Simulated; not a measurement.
# 1 ML Fe on Pt(001), 1 substrate layers: parallel and opposed starts, part 2 of 2

Does 1 ML Fe on Pt(001), 1 substrate layers prefer parallel or opposed moments?

Plane-wave spin-polarised DFT; first run at PBE; each input names its own settings.

So far, largest site moment (μB): step 4 (order 1, typed as ferro +) 3.10.

## Step 5: Order 2, typed as antiferro q=(1/2,1/2,0) +−

Level of this step: PBE; plane-wave spin-polarised DFT, collinear, PAW, self-consistent single point; PAW set soft_1.

Wavevectors q are in fractions of the reciprocal vectors of the first cell as typed.

Opposed moments come next; the k mesh has the same density, so that energies compare.

This order needs a doubled cell of 4 atoms.

Input file input.yaml:

```yaml
crystal:
  lattice:
    - [5.546262, 0.0, 0.0]
    - [2.773131, 2.773131, 0.0]
    - [0.0, 0.0, 15.777409]
  atoms:
    - { symbol: Pt, position: [0.0, 0.0, 0.44669107] }
    - { symbol: Pt, position: [0.5, 0.0, 0.44669107] }
    - { symbol: Fe, position: [0.0, 0.5, 0.55330893], spin: 2.8 }
    - { symbol: Fe, position: [0.5, 0.5, 0.55330893], spin: -2.8 }
magnetization:
  spin_polarized: true
kpoints:
  mp_grid: { grid: [7, 14, 1] }
hamiltonian:
  xc: pbe
  pseudopotentials: { kind: paw, paw: { folder: soft_1 } }
scf:
  occupations: { method: fermi_dirac, width: 0.05 }
  lower_state_search: "off"
checkpoint:
  write: ground.run
  compress: false
  write_wavefunctions: false
  write_every: 100000
```

Launch:

```
$ dft run input.yaml --threads 4 --pin off --max-ram 8192MiB --backend cpu --events-out ev --progress --plain --runs-dir out
```

Numbers of over 12 decimals in the logs are rounded to 6 here.

Log:

```text
[...]
Crystal: 4 atoms, lattice volume = 242.665 Å³
Basis set: ecut = 420 eV, 4813 PW (Γ)
Bands: 45, of which v1, the nominal top of the filled ones, is band 34 counted from 1 (33 counted from 0)
Symmetry: 8 space group operations
[...]
k-points: 20 of 98
[...]
Starting moments: Σ|m| = 5.6 μB on 2 of 4 sites
Starting magnetic order: antiferromagnet; a translation exchanges its spin sublattices: spin-degenerate at every k-point
[...]
SCF iter   1: F=—  HF=-34012.067904 eV  |F-HF|=—  |Δ(HF+E_count)|=         —  Δρ=1.00e-1 (↑1.00e-1 ↓1.00e-1)  dr2=1.62e2  dr2_m=5.89e0  M=0.000 μB ∫|m|=2.661 μB  β_m=0.30  ethr=3.10e-3  ⟨swp⟩=8.9  Hψ=4290  notcnv=0  defer=2
[...]
SCF iter  15: F=-34007.139102 eV  HF=-34007.139102 eV  |F-HF|=1.48e-8  |Δ(HF+E_count)|=   3.69e-8  Δρ=3.13e-6 (↑3.13e-6 ↓3.13e-6)  dr2=2.84e-8  dr2_m=1.08e-8  M=0.000 μB ∫|m|=6.826 μB  ethr=1.47e-10  ⟨swp⟩=2.0  Hψ=2484  notcnv=0
SCF 1 converged in 15 iterations: F = -34007.139102 eV  dr2 = 2.84e-8
[...]
SCF converged after 15 iterations
Magnetization: 0.0000 μB (34.0000 up, 34.0000 down)
Absolute magnetization: 6.8334 μB (∫|ρ↑−ρ↓|, with the PAW one-centre terms)
[...]
Per-site moments (μB) at R_I (Å): [(1.2891645580841399e-16, 1.065717), (-6.939944754157416e-17, 1.065717), (3.082933, 1.065717), (-3.082933, 1.065717)]
Free energy (F): -34007.139102 eV
[...]
Internal energy: -34007.087001 eV  (E = F + TS)
E sigma→0 (E₀):  -34007.113052 eV
Entropy (-TS):   -0.052102 eV (-13.025 meV/atom)
Fermi energy:    1.088725 eV
[...]
```

The job ended after 7.5 s (4 threads of Arm Neoverse V1, shared host; peak memory 0.68 GiB; 28 s of CPU time).

Site moment by atom:

```tsv
atom	site moment (μB)
Pt1	0.00
Pt2	0.00
Fe3	3.08
Fe4	-3.08
```

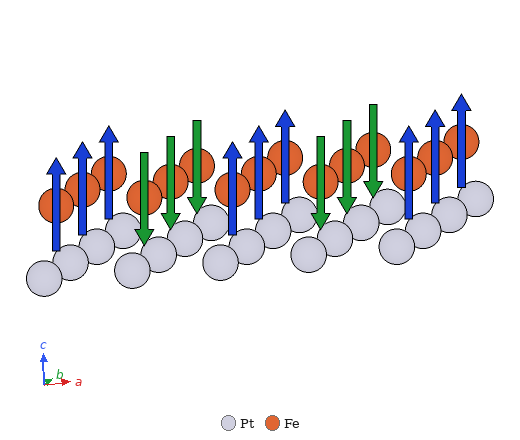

Site moment as arrows, the longest 3.08 μB. Up and down stand for the sign. Arrows give size and sign along the axis of quantisation, drawn up and down the page. The two directions have two colours. 2×3×1 cells are drawn. Some periodic images of atoms are drawn too.

The run ends antiferromagnetic, with moments up to 3.08 μB, 23.7 meV an atom above the first run in free energy.

## Step 6: Run 3 (antiferro q=(0,1/2,0) +−)

The density is converged from the given moments; the state reached depends on that start.

The cell is doubled to 4 atoms to hold this order.

This run holds the same structure in another cell (a 5.546 → 2.773 Å, b 3.922 → 5.546 Å, γ 45.0 → 90.0°).

input.yaml, the sections that differ from step 5:

```yaml
crystal:
  lattice:
    - [2.773131, 0.0, 0.0]
    - [0.0, 5.546262, 0.0]
    - [0.0, 0.0, 15.777409]
  atoms:
    - { symbol: Pt, position: [0.0, 0.0, 0.44669107] }
    - { symbol: Pt, position: [0.0, 0.5, 0.44669107] }
    - { symbol: Fe, position: [0.5, 0.25, 0.55330893], spin: 2.8 }
    - { symbol: Fe, position: [0.5, 0.75, 0.55330893], spin: -2.8 }
kpoints:
  mp_grid: { grid: [14, 7, 1] }
# magnetization, hamiltonian, scf, checkpoint: as in step 5
```

Log:

```text
[...]
Crystal: 4 atoms, lattice volume = 242.665 Å³
Basis set: ecut = 420 eV, 4803 PW (Γ)
Bands: 45, of which v1, the nominal top of the filled ones, is band 34 counted from 1 (33 counted from 0)
Symmetry: 4 space group operations
[...]
k-points: 32 of 98
[...]
Starting moments: Σ|m| = 5.6 μB on 2 of 4 sites
[...]
Absolute magnetization: 6.9143 μB (∫|ρ↑−ρ↓|, with the PAW one-centre terms)
[...]
Per-site moments (μB) at R_I (Å): [(-1.0366250597571694e-16, 1.065717), (2.2945327785986455e-16, 1.065717), (3.070134, 1.065717), (-3.070134, 1.065717)]
Free energy (F): -34007.111088 eV
[...]
Internal energy: -34007.070372 eV  (E = F + TS)
E sigma→0 (E₀):  -34007.090730 eV
Entropy (-TS):   -0.040716 eV (-10.179 meV/atom)
Fermi energy:    1.123285 eV
[...]
[key lines of the parts left out:]
SCF converged after 16 iterations
Magnetization: 0.0000 μB (34.0000 up, 34.0000 down)
```

Wall time 11 s (4 threads); peak memory 0.77 GiB.

Site moment by atom:

```tsv
atom	site moment (μB)
Pt1	0.00
Pt2	0.00
Fe3	3.07
Fe4	-3.07
```

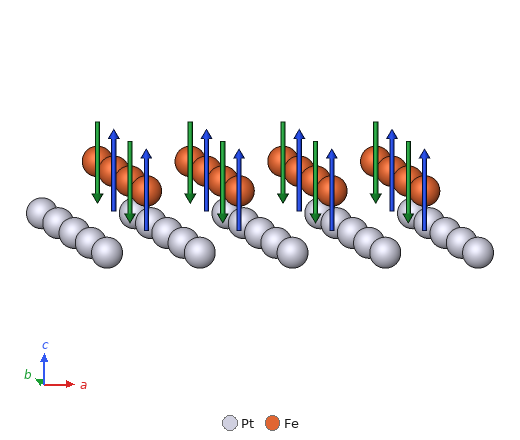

Site moment as arrows, the longest 3.07 μB. Up and down stand for the sign. Arrows give size and sign along the axis of quantisation, drawn up and down the page. The two directions have two colours. 4×2×1 cells are drawn. Some periodic images of atoms are drawn too.

The run ends antiferromagnetic, with moments up to 3.07 μB, 30.7 meV an atom above the first run in free energy.

## Step 7: The states side by side

Lowest of the starts tried; no proof of the ground state. Ranking, by row:

```tsv
typed order	final state	order kept	energy over the lowest (meV an atom)	energy (meV a magnetic atom)	largest moment (μB)	net moment (μB a cell)	atoms
ferro +	ferromagnetic	yes	0	0	3.099	3.576	2
antiferro q=(1/2,1/2,0) +-	antiferromagnetic	yes	23.66	47.31	3.083	0	4
antiferro q=(0,1/2,0) +-	antiferromagnetic	yes	30.66	61.32	3.07	0	4
```

## Step 8: Against a Heisenberg model

Couplings from a run on the lowest state (constrained moments), for some of the shells:

```tsv
pair	distance (Å)	mean J (meV)	range within the shell (meV)
Fe–Fe	2.77	-1.41	0
Fe–Fe	3.92	9.67	0
Fe–Fe	5.55	-1.40	0
```

With E = −Σ J e·e over ordered pairs, summed pair by pair out to 6.20 Å, the orders cost (meV a magnetic atom):

```tsv
typed order	self-consistent	from the couplings
ferro +	0.0	0.0
antiferro q=(1/2,1/2,0) +-	47.3	-24.8
antiferro q=(0,1/2,0) +-	61.3	65.0
```

## Step 9: Summary of results

```json
{
 "lowest state found": "ferromagnetic (typed ferro +)",
 "largest site moment in that state": "3.10 μB",
 "net moment a cell in that state": "3.58 μB",
 "next state": "antiferromagnetic, 47.3 meV a magnetic atom higher"
}
```

In words: Of the runs that finished, the ferromagnetic state from the start «ferro +» lies lowest, with moments up to 3.10 μB, 47 meV a magnetic atom below the next, an antiferromagnetic state. The moments on Fe change by no more than 1 % between the orders, so they keep their size. A coupling run on the lowest state with moments reads a negative rotation (-15 meV a cell at q = (0.36, 0.36, 0.00) of its cell, a point of a coarse mesh), so another order, collinear or not, may lie lower; for orders in the ranking the self-consistent energies outweigh this reading. The couplings rank the orders otherwise than the self-consistent runs; why was not tested.

To bear in mind: Only free energies at a smearing of 0.05 eV are compared; with states at the Fermi level the differences shift at zero width. Only the starts of this study were tried, which is no proof of the ground state: further patterns and wavevectors are not in the ranking. The self-consistent state leaves out spin–orbit coupling, though moments sit on 4d or 5d atoms. The program's own search for lower states was off in the run that this rests on.

[Logs and program files are shortened in this print: banners, set-up blocks, solver, clock and traceback lines can be left out without a mark of their own.]

[Logs are printed without paths, hosts, clocks, repeated set-up lines and the standing remarks that a program may print on its own settings, such as how far it seeks lower states.]

[Hosts, paths, dates, database ids (printed as entryN), source tags and the programs' standing remarks are cut or masked in the printed files.]

[Where a cell is said to come from a database of computed structures, the database is the Materials Project.]
